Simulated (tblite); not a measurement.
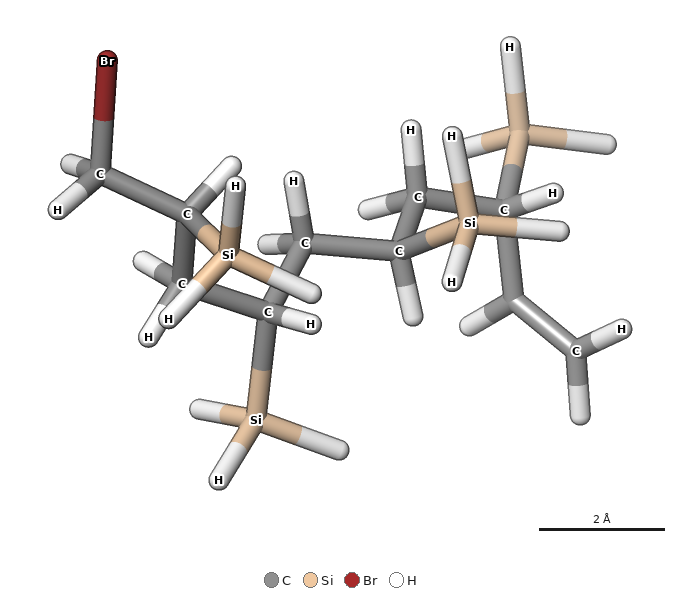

**Figure 1.** The starting structure (stick view, seen at a tilt). Bond lengths as drawn: Br–C 1.97 Å, C–C 1.35 to 1.57 Å, C–H 1.08 to 1.11 Å, C–Si 1.93 to 1.95 Å and H–Si 1.47 to 1.50 Å.

## Geometry relaxation of C10H27BrSi4 (part 1 of 3)

- system: C10H27BrSi4
- method: GFN2-xTB geometry optimisation, gas phase (tblite 0.8.0)

Input file
```
{"job": {"xc": "GFN2-xTB", "basis": "xTB", "kind": "relax"}, "charge": 0, "multiplicity": 1}
C      3.863300    -2.537600     0.918800
C      3.637500    -1.768400    -0.171700
C      3.602000    -0.260600    -0.129700
Si     5.042400     0.519200    -1.168000
C      2.207300     0.269600    -0.598500
C      0.964000    -0.220000     0.204600
Si     0.937800     0.465700     2.006800
C     -0.313400     0.151000    -0.592400
C     -1.614600    -0.611700    -0.183900
Si    -1.617900    -2.472200    -0.755800
C     -2.884400     0.120800    -0.743600
C     -3.250500     1.457800    -0.028000
Si    -4.024600     1.190400     1.725800
C     -4.181000     2.263500    -0.951900
Br    -4.136100     4.183300    -0.534100
H      3.868500    -3.616800     0.853700
H      4.016800    -2.100200     1.906500
H      3.477300    -2.270300    -1.121000
H      3.780600     0.101200     0.892700
H      6.357700     0.066800    -0.610200
H      4.957800     1.999900    -1.075800
H      4.918100     0.097400    -2.579900
H      2.225000     1.378700    -0.597500
H      2.068400    -0.036400    -1.656300
H      1.027700    -1.303000     0.302800
H     -0.231000    -0.110600     2.745800
H      2.188300     0.098600     2.723100
H      0.809600     1.942100     1.965700
H     -0.142500    -0.044700    -1.666000
H     -0.468100     1.230200    -0.510500
H     -1.688100    -0.666100     0.903200
H     -1.471700    -2.511400    -2.235100
H     -0.490500    -3.190400    -0.114100
H     -2.897900    -3.095500    -0.356300
H     -3.753500    -0.538900    -0.705400
H     -2.703400     0.320300    -1.812600
H     -2.333000     2.039300     0.132800
H     -3.085300     0.405000     2.555800
H     -4.287800     2.482600     2.377300
H     -5.295700     0.440000     1.560900
H     -3.864100     2.214500    -1.986500
H     -5.222000     1.943100    -0.880200
```

The first line tells a small driver script what to run in tblite; the rest is the geometry in Å.

Launch command:
```bash
OMP_NUM_THREADS=1 python <driver script> task.json out
```

Output
```
step      E/eV     max force
  0   -1255.59625    1.758
  1   -1255.67218    1.301
  2   -1255.72852    0.436
  3   -1255.77231    0.343
  4   -1255.79098    0.274
  5   -1255.80846    0.252
  6   -1255.82268    0.235
  7   -1255.83741    0.197
  8   -1255.84780    0.179
  9   -1255.85575    0.148
 10   -1255.86375    0.159
 11   -1255.87320    0.204
 12   -1255.88225    0.167
 13   -1255.88879    0.127
 14   -1255.89310    0.100
 15   -1255.89682    0.115
 16   -1255.90022    0.109
 17   -1255.90257    0.073
 18   -1255.90400    0.072
 19   -1255.90512    0.059
 20   -1255.90628    0.059
 21   -1255.90751    0.060
 22   -1255.90870    0.062
 23   -1255.90980    0.069
 24   -1255.91085    0.061
 25   -1255.91185    0.061
 26   -1255.91279    0.058
 27   -1255.91364    0.053
 28   -1255.91447    0.060
 29   -1255.91544    0.059
 30   -1255.91663    0.085
 31   -1255.91800    0.089
 32   -1255.91931    0.064
 33   -1255.92045    0.056
 34   -1255.92150    0.066
 35   -1255.92257    0.090
 36   -1255.92360    0.089
 37   -1255.92446    0.064
 38   -1255.92512    0.042
 39   -1255.92569    0.040
 40   -1255.92569    0.040
 41   -1255.92597    0.031
 42   -1255.92651    0.049
 43   -1255.92668    0.049
 44   -1255.92697    0.047
 45   -1255.92731    0.031
 46   -1255.92748    0.028
 47   -1255.92772    0.029
 48   -1255.92793    0.029
 49   -1255.92812    0.024
 50   -1255.92825    0.019
 51   -1255.92836    0.020
 52   -1255.92847    0.021
 53   -1255.92860    0.022
 54   -1255.92874    0.023
 55   -1255.92889    0.020
 56   -1255.92905    0.020
 57   -1255.92922    0.022
 58   -1255.92939    0.022
 59   -1255.92954    0.019
 60   -1255.92968    0.018
 61   -1255.92982    0.020
 62   -1255.93000    0.024
 63   -1255.93021    0.031
 64   -1255.93041    0.031
 65   -1255.93060    0.026
 66   -1255.93078    0.024
 67   -1255.93098    0.029
 68   -1255.93123    0.031
 69   -1255.93147    0.034
 70   -1255.93168    0.027
 71   -1255.93185    0.026
 72   -1255.93203    0.025
 73   -1255.93223    0.027
 74   -1255.93244    0.027
 75   -1255.93264    0.034
 76   -1255.93282    0.032
 77   -1255.93303    0.028
 78   -1255.93328    0.035
 79   -1255.93356    0.031
 80   -1255.93382    0.030
 81   -1255.93402    0.026
 82   -1255.93418    0.022
 83   -1255.93430    0.018
 84   -1255.93440    0.016
 85   -1255.93451    0.023
 86   -1255.93466    0.037
 87   -1255.93485    0.041
 88   -1255.93505    0.029
 89   -1255.93523    0.021
 90   -1255.93540    0.022
 91   -1255.93559    0.030
 92   -1255.93584    0.034
 93   -1255.93617    0.038
 94   -1255.93655    0.038
 95   -1255.93696    0.039
 96   -1255.93735    0.048
 97   -1255.93786    0.035
 98   -1255.93840    0.033
 99   -1255.93886    0.037
100   -1255.93945    0.044
101   -1255.94007    0.047
102   -1255.94060    0.045
103   -1255.94089    0.086
104   -1255.94148    0.037
105   -1255.94205    0.035
106   -1255.94272    0.068
107   -1255.94337    0.085
108   -1255.94409    0.071
109   -1255.94476    0.064
110   -1255.94527    0.064
111   -1255.94563    0.045
112   -1255.94585    0.088
113   -1255.94623    0.038
114   -1255.94648    0.027
115   -1255.94685    0.044
116   -1255.94710    0.057
117   -1255.94754    0.056
118   -1255.94797    0.040
119   -1255.94846    0.034
120   -1255.94892    0.035
121   -1255.94940    0.044
122   -1255.94991    0.045
123   -1255.95050    0.038
124   -1255.95114    0.042
125   -1255.95172    0.043
126   -1255.95214    0.047
127   -1255.95235    0.046
128   -1255.95276    0.035
129   -1255.95317    0.031
130   -1255.95358    0.025
131   -1255.95379    0.028
132   -1255.95398    0.028
133   -1255.95422    0.030
134   -1255.95458    0.036
135   -1255.95493    0.025
136   -1255.95520    0.027
137   -1255.95540    0.029
138   -1255.95565    0.040
139   -1255.95595    0.034
140   -1255.95627    0.026
141   -1255.95654    0.029
142   -1255.95676    0.043
143   -1255.95698    0.042
144   -1255.95718    0.025
145   -1255.95733    0.020
146   -1255.95746    0.029
147   -1255.95763    0.042
148   -1255.95783    0.040
149   -1255.95803    0.025
150   -1255.95819    0.023
151   -1255.95832    0.024
152   -1255.95848    0.033
153   -1255.95868    0.032
154   -1255.95891    0.032
155   -1255.95914    0.031
156   -1255.95939    0.033
157   -1255.95966    0.037
158   -1255.95996    0.030
159   -1255.96028    0.033
160   -1255.96061    0.037
161   -1255.96095    0.037
162   -1255.96131    0.035
163   -1255.96175    0.040
164   -1255.96217    0.040
165   -1255.96253    0.032
166   -1255.96282    0.026
167   -1255.96303    0.026
168   -1255.96320    0.026
169   -1255.96338    0.026
170   -1255.96356    0.028
171   -1255.96373    0.022
172   -1255.96385    0.016
173   -1255.96394    0.021
174   -1255.96404    0.021
175   -1255.96415    0.021
176   -1255.96425    0.020
177   -1255.96434    0.023
178   -1255.96444    0.024
179   -1255.96455    0.021
180   -1255.96466    0.018
181   -1255.96475    0.020
182   -1255.96484    0.019
183   -1255.96495    0.022
184   -1255.96509    0.022
185   -1255.96521    0.016
186   -1255.96533    0.017
187   -1255.96543    0.017
188   -1255.96553    0.018
189   -1255.96564    0.021
190   -1255.96577    0.025
191   -1255.96593    0.023
192   -1255.96609    0.030
193   -1255.96625    0.028
194   -1255.96640    0.022
195   -1255.96656    0.026
196   -1255.96672    0.020
197   -1255.96687    0.025
198   -1255.96700    0.020
199   -1255.96711    0.022
200   -1255.96722    0.022
201   -1255.96735    0.023
202   -1255.96748    0.019
203   -1255.96759    0.017
204   -1255.96770    0.018
205   -1255.96780    0.022
206   -1255.96791    0.022
207   -1255.96802    0.021
208   -1255.96812    0.018
209   -1255.96819    0.013
210   -1255.96825    0.012
211   -1255.96830    0.016
212   -1255.96835    0.017
213   -1255.96840    0.012
214   -1255.96844    0.009
215   -1255.96848    0.010
216   -1255.96851    0.011
217   -1255.96854    0.010
218   -1255.96858    0.009
219   -1255.96861    0.011
220   -1255.96864    0.011
221   -1255.96866    0.009
222   -1255.96869    0.009
223   -1255.96872    0.009
224   -1255.96874    0.007
225   -1255.96876    0.009
226   -1255.96878    0.009
227   -1255.96880    0.011
228   -1255.96883    0.010
229   -1255.96886    0.009
230   -1255.96889    0.009
231   -1255.96893    0.011
232   -1255.96897    0.011
233   -1255.96901    0.012
234   -1255.96905    0.012
235   -1255.96909    0.014
236   -1255.96914    0.014
237   -1255.96920    0.013
238   -1255.96926    0.015
239   -1255.96931    0.017
240   -1255.96937    0.019
241   -1255.96944    0.021
242   -1255.96952    0.021
243   -1255.96958    0.019
244   -1255.96963    0.014
245   -1255.96967    0.015
246   -1255.96972    0.015
247   -1255.96977    0.019
248   -1255.96983    0.016
249   -1255.96989    0.015
250   -1255.96996    0.018
251   -1255.97002    0.017
252   -1255.97008    0.019
253   -1255.97015    0.014
254   -1255.97022    0.018
255   -1255.97028    0.016
256   -1255.97035    0.016
257   -1255.97041    0.014
258   -1255.97049    0.018
259   -1255.97059    0.019
260   -1255.97069    0.020
261   -1255.97079    0.023
262   -1255.97090    0.019
263   -1255.97101    0.020
264   -1255.97114    0.020
265   -1255.97127    0.023
266   -1255.97144    0.026
267   -1255.97164    0.031
268   -1255.97185    0.035
269   -1255.97201    0.024
270   -1255.97213    0.019
271   -1255.97224    0.021
272   -1255.97239    0.024
273   -1255.97257    0.030
274   -1255.97274    0.026
275   -1255.97290    0.025
276   -1255.97305    0.024
277   -1255.97327    0.026
278   -1255.97343    0.030
279   -1255.97366    0.027
280   -1255.97386    0.022
281   -1255.97407    0.026
282   -1255.97427    0.028
283   -1255.97448    0.026
284   -1255.97468    0.027
285   -1255.97486    0.024
286   -1255.97502    0.031
287   -1255.97520    0.032
288   -1255.97543    0.023
289   -1255.97563    0.024
290   -1255.97580    0.025
291   -1255.97598    0.028
292   -1255.97615    0.024
293   -1255.97632    0.023
294   -1255.97648    0.021
295   -1255.97662    0.022
296   -1255.97677    0.024
297   -1255.97692    0.020
298   -1255.97706    0.021
299   -1255.97720    0.026
300   -1255.97733    0.027
301   -1255.97747    0.023
302   -1255.97761    0.022
303   -1255.97776    0.025
304   -1255.97790    0.026
305   -1255.97804    0.028
306   -1255.97819    0.022
307   -1255.97832    0.016
308   -1255.97841    0.018
309   -1255.97849    0.018
310   -1255.97860    0.019
311   -1255.97869    0.019
312   -1255.97877    0.018
313   -1255.97883    0.013
314   -1255.97889    0.017
315   -1255.97895    0.019
316   -1255.97900    0.012
317   -1255.97904    0.011
318   -1255.97908    0.010
319   -1255.97912    0.014
320   -1255.97917    0.013
321   -1255.97922    0.011
322   -1255.97927    0.012
323   -1255.97931    0.012
324   -1255.97934    0.014
325   -1255.97937    0.011
326   -1255.97940    0.012
327   -1255.97944    0.010
328   -1255.97948    0.011
329   -1255.97951    0.011
330   -1255.97955    0.012
331   -1255.97960    0.012
332   -1255.97963    0.010
333   -1255.97966    0.008
334   -1255.97969    0.009
335   -1255.97972    0.009
336   -1255.97975    0.009
337   -1255.97978    0.011
338   -1255.97980    0.010
339   -1255.97982    0.008
340   -1255.97984    0.008
341   -1255.97986    0.007
342   -1255.97988    0.008
343   -1255.97989    0.008
344   -1255.97991    0.009
345   -1255.97993    0.008
346   -1255.97994    0.008
347   -1255.97996    0.006
348   -1255.97997    0.005
349   -1255.97998    0.005
350   -1255.97999    0.005
351   -1255.98000    0.007
352   -1255.98001    0.008
353   -1255.98002    0.006
354   -1255.98003    0.007
355   -1255.98004    0.007
356   -1255.98005    0.006
357   -1255.98006    0.006
358   -1255.98007    0.006
359   -1255.98008    0.005
360   -1255.98009    0.007
361   -1255.98010    0.006
362   -1255.98011    0.005
363   -1255.98012    0.005
364   -1255.98013    0.005
365   -1255.98013    0.005
366   -1255.98014    0.004
```

Trajectory as extended XYZ (Å, eV, eV/Å), 12 frames, from step=0 to step=366
```
42
Properties=species:S:1:pos:R:3:forces:R:3 step=0 energy=-1255.59625
C     3.8633   -2.5376    0.9188   -0.3190   1.0230  -1.0630
C     3.6375   -1.7684   -0.1717    0.3420  -0.4730   1.6580
C     3.6020   -0.2606   -0.1297   -0.4710   0.0020  -0.3090
Si    5.0424    0.5192   -1.1680    0.0970  -0.1180   0.0840
C     2.2073    0.2696   -0.5985    0.1390  -0.0120  -0.1840
C     0.9640   -0.2200    0.2046    0.1830   0.4430  -0.0060
Si    0.9378    0.4657    2.0068   -0.1130  -0.0380   0.0170
C    -0.3134    0.1510   -0.5924   -0.2460  -0.4950   0.0790
C    -1.6146   -0.6117   -0.1839   -0.1410   0.0770  -0.5060
Si   -1.6179   -2.4722   -0.7558    0.2020   0.3700  -0.0870
C    -2.8844    0.1208   -0.7436    0.6010   0.1800   0.2540
C    -3.2505    1.4578   -0.0280   -0.1270  -0.3010  -0.0440
Si   -4.0246    1.1904    1.7258    0.0120  -0.1880  -0.0530
C    -4.1810    2.2635   -0.9519    0.2800  -0.0740   0.4980
Br   -4.1361    4.1833   -0.5341   -0.1050  -0.2160   0.0750
H     3.8685   -3.6168    0.8537    0.0540   0.1790   0.0390
H     4.0168   -2.1002    1.9065   -0.0340  -0.1870  -0.4440
H     3.4773   -2.2703   -1.1210   -0.0300   0.3150   0.0480
H     3.7806    0.1012    0.8927   -0.1820  -0.3130  -0.0360
H     6.3577    0.0668   -0.6102   -0.5420   0.1420  -0.2120
H     4.9578    1.9999   -1.0758   -0.0090  -0.3800  -0.0180
H     4.9181    0.0974   -2.5799    0.0350   0.0790   0.2470
H     2.2250    1.3787   -0.5975    0.0050  -0.4840   0.0660
H     2.0684   -0.0364   -1.6563    0.0840   0.0700   0.4090
H     1.0277   -1.3030    0.3028    0.0030  -0.1910  -0.2370
H    -0.2310   -0.1106    2.7458    0.4460   0.2060  -0.2300
H     2.1883    0.0986    2.7231   -0.3940   0.0920  -0.1750
H     0.8096    1.9421    1.9657    0.0260  -0.2920   0.0100
H    -0.1425   -0.0447   -1.6660   -0.0020  -0.0200   0.2640
H    -0.4681    1.2302   -0.5105   -0.0430  -0.0220   0.0930
H    -1.6881   -0.6661    0.9032    0.0120   0.3160   0.0630
H    -1.4717   -2.5114   -2.2351   -0.0460  -0.0230   0.3690
H    -0.4905   -3.1904   -0.1141   -0.2870   0.1420  -0.1720
H    -2.8979   -3.0955   -0.3563    0.2360   0.1310  -0.0700
H    -3.7535   -0.5389   -0.7054    0.0440  -0.0660   0.1190
H    -2.7034    0.3203   -1.8126    0.0420   0.0090   0.2250
H    -2.3330    2.0393    0.1328   -0.0470  -0.0930  -0.2260
H    -3.0853    0.4050    2.5558   -0.1950   0.1860  -0.1870
H    -4.2878    2.4826    2.3773    0.0420  -0.1500  -0.1450
H    -5.2957    0.4400    1.5609    0.2700   0.1730  -0.0160
H    -3.8641    2.2145   -1.9865    0.0960  -0.0740  -0.2320
H    -5.2220    1.9431   -0.8802    0.0830   0.0760   0.0410
```

The GFN2-xTB geometry optimisation behind this (42 atoms in its input) took 9 s of wall time on one thread of Arm Neoverse V2. The host was shared, so the time is rough.
